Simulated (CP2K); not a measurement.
# B3LYP-D3(0)/6-311++G(2d,2p) (ngrids 4) run of AlH (SMILES [AlH])

Aim: the energy change on altering one bond length of AlH at B3LYP-D3(0)/6-311++G(2d,2p) (ngrids 4), from 2 runs. 

The results are computed with CP2K 2026.2.

9 further runs of the same task are left out: 4 for a known fault of the program, 2 that didn't finish, 3 set aside as unsound or not needed. Runs told in other sessions of the task aren't counted.

## 1. The structure to begin with

AlH: 2 atoms, total charge 0, spin state singlet. As SMILES, `[AlH]`. The shape is that of a PBE0-D4/def2-TZVP optimisation.

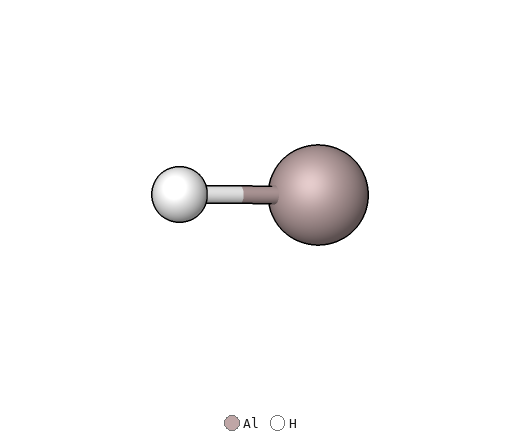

Viewed from a chosen angle; aluminium light grey, hydrogen white.

## 2. The charge distribution at B3LYP-D3(0)/6-311++G(2d,2p) (ngrids 4)

molecule.xyz reads:

```xyz
2

Al     0.000000     0.000000    -0.025640
H      0.000000     0.000000     1.639110
```

run.inp reads:

```
&global
 project run
 run_type ENERGY_FORCE
 print_level MEDIUM
&end global
&force_eval
 method QUICKSTEP
 &dft
  basis_set_file_name ./6_311ppg_2d_2p.basis
  potential_file_name POTENTIAL
  &qs
   method GAPW
   eps_default 1.0E-10
  &end qs
  &mgrid
   cutoff 250
   rel_cutoff 50
   ngrids 4
  &end mgrid
  &poisson
   periodic NONE
   poisson_solver MULTIPOLE
  &end poisson
  &scf
   scf_guess ATOMIC
   eps_scf 1.0E-06
   max_scf 150
   added_mos 10
   &diagonalization
    algorithm STANDARD
   &end diagonalization
   &mixing
    method DIRECT_P_MIXING
    alpha 0.4
   &end mixing
  &end scf
  &xc
   &xc_functional
    &hyb_gga_xc_b3lyp
    &end hyb_gga_xc_b3lyp
   &end xc_functional
   &hf
    fraction 0.2
    &screening
     eps_schwarz 1.0E-09
    &end screening
    &memory
     max_memory 1050
    &end memory
   &end hf
   &vdw_potential
    potential_type PAIR_POTENTIAL
    &pair_potential
     type DFTD3
     parameter_file_name dftd3.dat
     reference_functional B3LYP
     r_cutoff 15
    &end pair_potential
   &end vdw_potential
  &end xc
  &localize
   method CRAZY
   operator BERRY
   eps_localization 1.0E-5
   &print
    &wannier_centers
     ions+centers T
     filename =centres.xyz
    &end wannier_centers
    &wannier_spreads
     filename =spreads.txt
    &end wannier_spreads
   &end print
  &end localize
  &print
   &moments
    periodic F
    reference COM
    max_moment 2
   &end moments
   &mo ON
    energies T
    occupation_numbers T
    ndigits 6
    &each
     qs_scf 0
    &end each
    add_last NUMERIC
   &end mo
   &lowdin ON
   &end lowdin
   &hirshfeld OFF
   &end hirshfeld
   &mo_molden ON
    ndigits 8
   &end mo_molden
  &end print
 &end dft
 &subsys
  &cell
   abc 8.6 8.6 10.3
   periodic NONE
  &end cell
  &topology
   coord_file_name molecule.xyz
   coord_file_format XYZ
   &center_coordinates
   &end center_coordinates
  &end topology
  &kind Al
   basis_set 6-311ppG2d2p
   potential ALL
  &end kind
  &kind H
   basis_set 6-311ppG2d2p
   potential ALL
  &end kind
 &end subsys
 &print
  &forces ON
  &end forces
 &end print
&end force_eval
```

Command:

```bash
OMP_NUM_THREADS=1 cp2k.psmp run.inp > run.out
```

Standard output:

```text
CP2K| version string:                                       CP2K version 2026.2
[...]
 GLOBAL| Method name                                                        CP2K
[...]
 GLOBAL| Run type                                                   ENERGY_FORCE
[...]
 DFT| Spin restricted Kohn-Sham (RKS) calculation                            RKS
 DFT| Multiplicity                                                             1
[...]
 DFT| Charge                                                                   0
[...]
 FUNCTIONAL| HYB_GGA_XC_B3LYP:
[...]
 QS| Method:                                                                GAPW
[...]
 QS| Density cutoff [a.u.]:                                                125.0
[...]
 QS| Relative density cutoff [a.u.]:                                        25.0
[...]
                             - Atoms:                                          2
[...]
                             - Spherical basis functions:                     45
[...]
 Number of electrons:                                                         14
[...]
     1 P_Mix/Diag. 0.40E+00   10.4     0.22902662      -242.9187886215 -2.43E+02
[...]
    11 DIIS/Diag.  0.24E-06    0.7     0.00000024      -243.0043261273 -1.21E-11
  *** SCF run converged in    11 steps ***
[...]
  Overlap energy of the core charge distribution:               0.00000000069271
  Self energy of the core charge distribution:               -107.35274020283697
  Core Hamiltonian energy:                                   -132.64882348551151
  Hartree energy:                                              30.02397133239733
  Exchange-correlation energy:                                 -4.64980113438036
  Hartree-Fock Exchange energy:                                -3.68510357598286
  Dispersion energy:                                           -0.00000548920159
[...]
                     Mulliken Population Analysis
 #  Atom  Element  Kind  Atomic population                           Net charge
       1     Al       1         12.743139                              0.256861
       2     H        2          1.256861                             -0.256861
 # Total charge                             14.000000                 -0.000000
[...]
  Dipole moment [Debye]
    X=  0.9034315E-11 Y=  0.9025301E-11 Z= -0.2301677E+00  Total=      0.2301677
  Quadrupole moment [Debye*Angstrom]
[...]
 ENERGY| Total FORCE_EVAL ( QS ) energy [hartree]           -243.004326127295570
 FORCES| Atomic forces [hartree/bohr]
 FORCES|   Atom     x               y               z               |f|
 FORCES|      1 -2.83808556E-13 -2.75400791E-13  5.02919091E-04   5.02919091E-04
 FORCES|      2  1.67366604E-12  1.67143781E-12 -7.73407707E-04   7.73407707E-04
 FORCES| Sum     1.38985748E-12  1.39603702E-12 -2.70488616E-04
 FORCES| Total atomic force                                       2.70488616E-04
[...]
```

It also wrote centres.xyz:

```text
9
 Particles+Wannier centers. Iteration:1_0
 Al         4.3000000000        4.3000000000        4.3176250000
  H         4.3000000000        4.3000000000        5.9823750000
  X        -4.2999990191        4.2999973298       -4.5871026639
  X        -4.1777742734        4.2112986344        4.3758493819
  X         4.2999999955       -4.2999999874        4.3176354842
  X        -4.2835501074       -4.1465804044        4.3662666094
  X        -4.2981763827        4.2947861709        4.1597734160
  X         4.1592622824        4.2411690357        4.3716670156
  X        -4.2999635334        4.2998990585        3.7794254799
```

It also wrote spreads.txt:

```text
7
1_0
     1      4.04135014      3.70541611
     2      0.37217899      0.36903490
     3      0.02254154      0.02253017
     4      0.37185314      0.36864588
     5      0.37679263      0.37371996
     6      0.37203307      0.36886168
     7      7.52864440      6.35339119
 Total    13.0853939187   11.5615998791
```

Wall time 2 min (1 thread of Arm Neoverse V1, shared host); peak memory 0.42 GiB.

Atomic charges (e):

| atom | Mulliken | Löwdin |
| --- | --- | --- |
| Al1 | +0.257 | +0.257 |
| H2 | -0.257 | -0.257 |

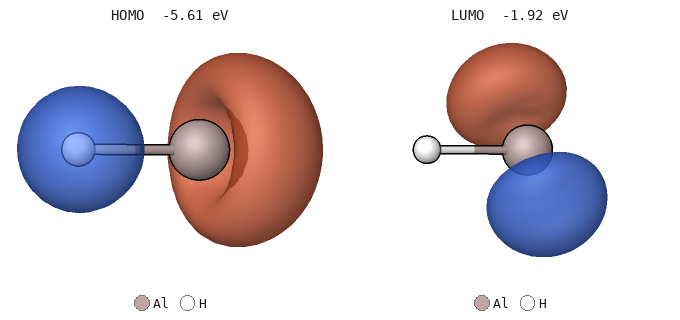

Frontier orbitals of this run, surfaces at ±0.2 Å^-3/2.

## 3. The distorted shape, same level

molecule.xyz reads:

```xyz
2

Al     0.000000     0.000000    -0.192090
H      0.000000     0.000000     1.639110
```

molecule.inp reads:

```
&GLOBAL
  PROJECT molecule
  RUN_TYPE ENERGY_FORCE
  PRINT_LEVEL MEDIUM
&END GLOBAL
&FORCE_EVAL
  METHOD QS
  &DFT
    BASIS_SET_FILE_NAME ./6_311ppg_2d_2p.basis
    POTENTIAL_FILE_NAME POTENTIAL
    CHARGE 0
    MULTIPLICITY 1
    ! Quickstep
    &QS
      METHOD GAPW
      EPS_DEFAULT 1.0E-10
    &END QS
    &MGRID
      CUTOFF 250
      REL_CUTOFF 50
      NGRIDS 4
    &END MGRID
    ! cluster boundary conditions
    &POISSON
      PERIODIC NONE
      POISSON_SOLVER MULTIPOLE
    &END POISSON
    &SCF
      SCF_GUESS ATOMIC
      EPS_SCF 1.0E-06
      MAX_SCF 150
      ADDED_MOS 10
      &DIAGONALIZATION
        ALGORITHM STANDARD
      &END DIAGONALIZATION
      &MIXING
        METHOD DIRECT_P_MIXING
        ALPHA 0.4
      &END MIXING
    &END SCF
    ! functional
    &XC
      &XC_FUNCTIONAL
        &HYB_GGA_XC_B3LYP
        &END HYB_GGA_XC_B3LYP
      &END XC_FUNCTIONAL
      &HF
        FRACTION 0.2
        &SCREENING
          EPS_SCHWARZ 1.0E-09
          SCREEN_ON_INITIAL_P F
        &END SCREENING
        &INTERACTION_POTENTIAL
          POTENTIAL_TYPE COULOMB
        &END INTERACTION_POTENTIAL
        &MEMORY
          MAX_MEMORY 1050
        &END MEMORY
      &END HF
      &VDW_POTENTIAL
        POTENTIAL_TYPE PAIR_POTENTIAL
        &PAIR_POTENTIAL
          TYPE DFTD3
          PARAMETER_FILE_NAME dftd3.dat
          REFERENCE_FUNCTIONAL B3LYP
          R_CUTOFF 15
        &END PAIR_POTENTIAL
      &END VDW_POTENTIAL
    &END XC
    &LOCALIZE
      METHOD CRAZY
      OPERATOR BERRY
      EPS_LOCALIZATION 1.0E-5
      &PRINT
        &WANNIER_CENTERS
          IONS+CENTERS T
          FILENAME =centres.xyz
        &END WANNIER_CENTERS
        &WANNIER_SPREADS
          FILENAME =spreads.txt
        &END WANNIER_SPREADS
      &END PRINT
    &END LOCALIZE
    &PRINT
      &MOMENTS
        PERIODIC F
        REFERENCE COM
        MAX_MOMENT 2
      &END MOMENTS
      &MO ON
        ENERGIES T
        OCCUPATION_NUMBERS T
        NDIGITS 6
        &EACH
          QS_SCF 0
        &END EACH
        ADD_LAST NUMERIC
      &END MO
      &LOWDIN ON
      &END LOWDIN
      &HIRSHFELD OFF
      &END HIRSHFELD
      &MO_MOLDEN ON
        NDIGITS 8
      &END MO_MOLDEN
    &END PRINT
  &END DFT
  &SUBSYS
    ! box in angstrom
    &CELL
      ABC [angstrom] 8.6 8.6 10.4
      PERIODIC NONE
    &END CELL
    &TOPOLOGY
      COORD_FILE_NAME molecule.xyz
      COORD_FILE_FORMAT XYZ
      &CENTER_COORDINATES
      &END CENTER_COORDINATES
    &END TOPOLOGY
    &KIND Al
      BASIS_SET 6-311ppG2d2p
      POTENTIAL ALL
    &END KIND
    &KIND H
      BASIS_SET 6-311ppG2d2p
      POTENTIAL ALL
    &END KIND
  &END SUBSYS
  &PRINT
    &FORCES ON
    &END FORCES
  &END PRINT
&END FORCE_EVAL
```

Command:

```bash
OMP_NUM_THREADS=1 cp2k.psmp molecule.inp > molecule.out
```

Standard output, shortened:

```text
CP2K| version string:                                       CP2K version 2026.2
[...]
 GLOBAL| Method name                                                        CP2K
[...]
 GLOBAL| Run type                                                   ENERGY_FORCE
[...]
 DFT| Spin restricted Kohn-Sham (RKS) calculation                            RKS
 DFT| Multiplicity                                                             1
[...]
 DFT| Charge                                                                   0
[...]
 FUNCTIONAL| HYB_GGA_XC_B3LYP:
[...]
 QS| Method:                                                                GAPW
[...]
 QS| Density cutoff [a.u.]:                                                125.0
[...]
 QS| Relative density cutoff [a.u.]:                                        25.0
[...]
                             - Atoms:                                          2
[...]
                             - Spherical basis functions:                     45
[...]
 Number of electrons:                                                         14
[...]
     1 P_Mix/Diag. 0.40E+00   10.5     0.20601905      -242.8932953970 -2.43E+02
[...]
    11 DIIS/Diag.  0.41E-06    0.7     0.00000064      -243.0002139766 -4.35E-12
  *** SCF run converged in    11 steps ***
[...]
  Overlap energy of the core charge distribution:               0.00000000000792
  Self energy of the core charge distribution:               -107.35274020283697
  Core Hamiltonian energy:                                   -132.70462500876243
  Hartree energy:                                              30.07273565132562
  Exchange-correlation energy:                                 -4.63288338397140
  Hartree-Fock Exchange energy:                                -3.67955961981170
  Dispersion energy:                                           -0.00001276057259
[...]
                     Mulliken Population Analysis
 #  Atom  Element  Kind  Atomic population                           Net charge
       1     Al       1         12.717441                              0.282559
       2     H        2          1.282559                             -0.282559
 # Total charge                             14.000000                  0.000000
[...]
  Dipole moment [Debye]
    X= -0.5169567E-11 Y= -0.5226229E-11 Z= -0.9273754E+00  Total=      0.9273754
  Quadrupole moment [Debye*Angstrom]
[...]
 ENERGY| Total FORCE_EVAL ( QS ) energy [hartree]           -243.000213976552971
[...]
```

It also wrote centres.xyz:

```text
9
 Particles+Wannier centers. Iteration:1_0
 Al         4.3000000000        4.3000000000        4.2844000000
  H         4.3000000000        4.3000000000        6.1156000000
  X        -4.2999986976        4.2999985004       -4.6011588896
  X        -4.2655825281       -4.1499069827        4.3349477597
  X         4.2999999935       -4.2999999925        4.2844114537
  X        -4.2963767435        4.2957884643        4.1269153661
  X        -4.1905380284        4.1961540702        4.3437956357
  X         4.1520265273        4.2585103379        4.3359111172
  X        -4.2999236213        4.2999117670        3.7849334498
```

Wall time 2 min (1 thread of Arm Neoverse V1, shared host); peak memory 0.42 GiB.

Atomic charges (e):

| atom | Mulliken | Löwdin |
| --- | --- | --- |
| Al1 | +0.283 | +0.246 |
| H2 | -0.283 | -0.246 |

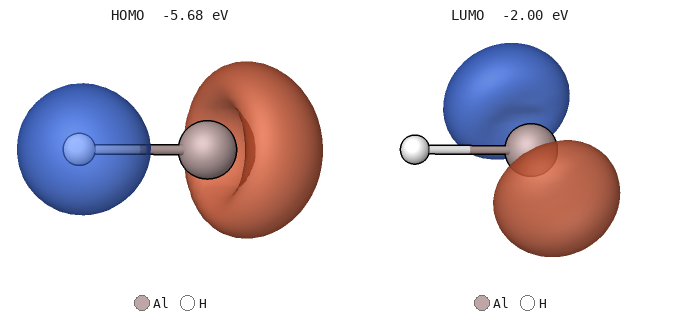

Frontier orbitals of this run, surfaces at ±0.2 Å^-3/2.

## 4. Results

Level: B3LYP-D3(0)/6-311++G(2d,2p) (ngrids 4).

```
                                                          quantity          value
                                         first shape: total energy  -243.00433 Eh
                                        first shape: dipole moment         0.23 D
                                          first shape: HOMO energy       -5.61 eV
                                          first shape: LUMO energy       -1.92 eV
                                        first shape: HOMO–LUMO gap        3.69 eV
                                    first shape: dispersion energy   -0.01 kJ/mol
                             first shape: largest force on an atom     0.040 eV/Å
                                     distorted shape: total energy  -243.00021 Eh
                                    distorted shape: dipole moment         0.93 D
                                      distorted shape: HOMO energy       -5.68 eV
                                      distorted shape: LUMO energy       -2.00 eV
                                    distorted shape: HOMO–LUMO gap        3.68 eV
                                distorted shape: dispersion energy   -0.03 kJ/mol
                         distorted shape: largest force on an atom     1.215 eV/Å
energy change with the Al1–H2 bond stretched from 1.665 to 1.831 Å       0.112 eV
```

What this shows: With the Al1–H2 bond stretched from 1.665 to 1.831 Å the energy rises by 0.11 eV (2.6 kcal/mol). The first shape isn't relaxed at this level, so the change isn't measured from a minimum.
